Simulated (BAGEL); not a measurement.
**AlH2SBr (SMILES [SH][AlH][Br]) at HF/3-21G (density fitting with qzvpp-jkfit)**

What is the vertical ionisation energy of AlH2SBr at HF/3-21G (density fitting with qzvpp-jkfit)? 

Program for the calculation: BAGEL 1.2.2.

1 further run of the same task is left out (for a known fault of the program).

## (1) The structure to begin with

AlH2SBr: 5 atoms, total charge 0, spin state singlet. SMILES: `[SH][AlH][Br]`. Geometry: relaxed at PBE0-D4/def2-TZVP. This is one conformer, not always the lowest.

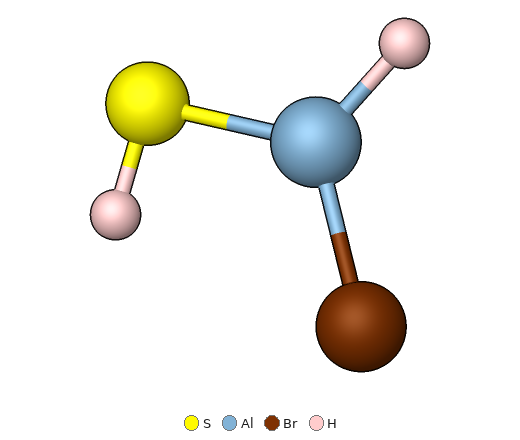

Viewed from a chosen angle; sulfur yellow, aluminium light blue, bromine brown, hydrogen pink.

## (2) A single-point energy at HF/3-21G (density fitting with qzvpp-jkfit)

The input, job.json:

```json
{ "bagel": [

{
  "title": "molecule",
  "basis": "3-21g",
  "df_basis": "qzvpp-jkfit",
  "angstrom": true,
  "geometry": [
    { "atom": "S", "xyz": [   -1.672800,   -0.006500,    0.297400 ] },
    { "atom": "Al", "xyz": [    0.491600,    0.125600,    0.390900 ] },
    { "atom": "Br", "xyz": [    1.687800,   -0.358500,   -1.456100 ] },
    { "atom": "H", "xyz": [   -1.666700,   -0.383200,   -0.993500 ] },
    { "atom": "H", "xyz": [    1.210000,    0.548800,    1.719900 ] }
  ]
},
{
  "title": "hf"
},
{
  "title": "print",
  "file": "orbitals.molden",
  "orbitals": true
}

]}
```

Started as:

```sh
$ BAGEL_NUM_THREADS=1 BAGEL job.json > job.out
```

Output:

```text
* using 1 threads per process

  ===============================================================
  ===============================================================

  *** Geometry ***

  { "atom" : "S", "xyz" : [     -3.161134,     -0.012283,      0.562005 ] },
  { "atom" : "Al", "xyz" : [      0.928989,      0.237350,      0.738694 ] },
  { "atom" : "Br", "xyz" : [      3.189480,     -0.677467,     -2.751630 ] },
  { "atom" : "H", "xyz" : [     -3.149607,     -0.724143,     -1.877443 ] },
  { "atom" : "H", "xyz" : [      2.286569,      1.037082,      3.250140 ] },

  Number of auxiliary basis functions:      558

  Since a DF basis is specified, we compute 2- and 3-index integrals:
    o Being stored without compression. Storage requirement is 0.012 GB

  Number of basis functions:       52
  Number of electrons      :       66

    * METHOD: MOLECULE                             0.27

  *** RHF ***

  === Nuclear Repulsion ===
   262.4750335911

      * DIIS with orbital gradients will be used.

  === RHF iteration (3-21g) ===
      0      -3197.40548768          0.00865278           0.08
      1      -3197.44861877          0.00242603           0.08
      2      -3197.45213585          0.00061116           0.08
      3      -3197.45243642          0.00011338           0.08
      4      -3197.45244802          0.00003041           0.08
      5      -3197.45244897          0.00000891           0.08
      6      -3197.45244907          0.00000168           0.08
      7      -3197.45244907          0.00000031           0.08
      8      -3197.45244907          0.00000009           0.08
      9      -3197.45244907          0.00000003           0.08
     10      -3197.45244907          0.00000001           0.08
    * SCF iteration converged.

    * Permanent dipole moment:
           (   -0.241474,    -0.050146,    -0.125760) a.u.

    * METHOD: HF                                   1.08

    * METHOD: PRINT                                0.01

  ===============================================================
```

It took 1.5 s on 1 thread of Arm Neoverse V1, shared host; peak memory 0.099 GiB.

## (3) The doublet cation, same level

The input, hf.json:

```json
{ "bagel" : [

{
  "title" : "molecule",
  "basis" : "3-21g",
  "df_basis" : "qzvpp-jkfit",
  "angstrom" : "true",
  "geometry" : [
    { "atom" : "S", "xyz" : [   -1.672800,   -0.006500,    0.297400 ] },
    { "atom" : "Al", "xyz" : [    0.491600,    0.125600,    0.390900 ] },
    { "atom" : "Br", "xyz" : [    1.687800,   -0.358500,   -1.456100 ] },
    { "atom" : "H", "xyz" : [   -1.666700,   -0.383200,   -0.993500 ] },
    { "atom" : "H", "xyz" : [    1.210000,    0.548800,    1.719900 ] }
  ]
},
{
  "title" : "uhf",
  "charge" : 1,
  "nopen" : 1
},
{
  "title" : "print",
  "file" : "orbitals.molden",
  "orbitals" : "true"
}

]}
```

Started as:

```sh
$ BAGEL_NUM_THREADS=1 BAGEL hf.json > hf.out
```

Output:

```text
* using 1 threads per process

  ===============================================================
  ===============================================================

  *** Geometry ***

  { "atom" : "S", "xyz" : [     -3.161134,     -0.012283,      0.562005 ] },
  { "atom" : "Al", "xyz" : [      0.928989,      0.237350,      0.738694 ] },
  { "atom" : "Br", "xyz" : [      3.189480,     -0.677467,     -2.751630 ] },
  { "atom" : "H", "xyz" : [     -3.149607,     -0.724143,     -1.877443 ] },
  { "atom" : "H", "xyz" : [      2.286569,      1.037082,      3.250140 ] },

  Number of auxiliary basis functions:      558

  Since a DF basis is specified, we compute 2- and 3-index integrals:
    o Being stored without compression. Storage requirement is 0.012 GB

  Number of basis functions:       52
  Number of electrons      :       66

    * METHOD: MOLECULE                             0.26

  *** Open-shell HF ***

  === Nuclear Repulsion ===
   262.4750335911

      * DIIS with orbital gradients will be used.

  === UHF iteration (3-21g) ===
      0      -3197.01995922          0.01992147           0.16
      1      -3197.08821312          0.00648981           0.15
      2      -3197.09499749          0.00237506           0.15
      3      -3197.09609486          0.00059496           0.15
      4      -3197.09631703          0.00015958           0.15
      5      -3197.09635241          0.00006013           0.15
      6      -3197.09636153          0.00001597           0.15
      7      -3197.09636341          0.00000495           0.15
      8      -3197.09636404          0.00000130           0.15
      9      -3197.09636420          0.00000059           0.15
     10      -3197.09636425          0.00000019           0.15
     11      -3197.09636426          0.00000006           0.15
     12      -3197.09636426          0.00000003           0.15
     13      -3197.09636426          0.00000002           0.15
     14      -3197.09636426          0.00000001           0.15
     15      -3197.09636426          0.00000001           0.15
     16      -3197.09636426          0.00000001           0.15
    * SCF iteration converged.

    * S^2 (UHF) is 0.7551

    * Permanent dipole moment:
           (    2.606924,    -0.271182,    -1.347566) a.u.

    * METHOD: UHF                                  2.80

    * METHOD: PRINT                                0.01

  ===============================================================
```

It took 3.3 s on 1 thread of Arm Neoverse V1, shared host; peak memory 0.099 GiB.

## (4) Results

At HF/3-21G (density fitting with qzvpp-jkfit):

| quantity | value |
| --- | --- |
| singlet AlH2SBr: total energy | -3197.45245 Eh |
| singlet AlH2SBr: dipole moment | 0.70 D |
| singlet AlH2SBr: HOMO energy | -10.95 eV |
| singlet AlH2SBr: LUMO energy | 1.09 eV |
| singlet AlH2SBr: HOMO–LUMO gap | 12.05 eV |
| doublet cation: total energy | -3197.09636 Eh |
| doublet cation: ⟨S²⟩ | 0.755 |
| vertical ionisation energy (to the doublet cation) | 9.690 eV |

In words: Removing an electron at fixed nuclei costs 9.69 eV (223 kcal/mol). −ε(HOMO) before ionisation, 10.95 eV, is 1.26 eV above this ionisation energy.
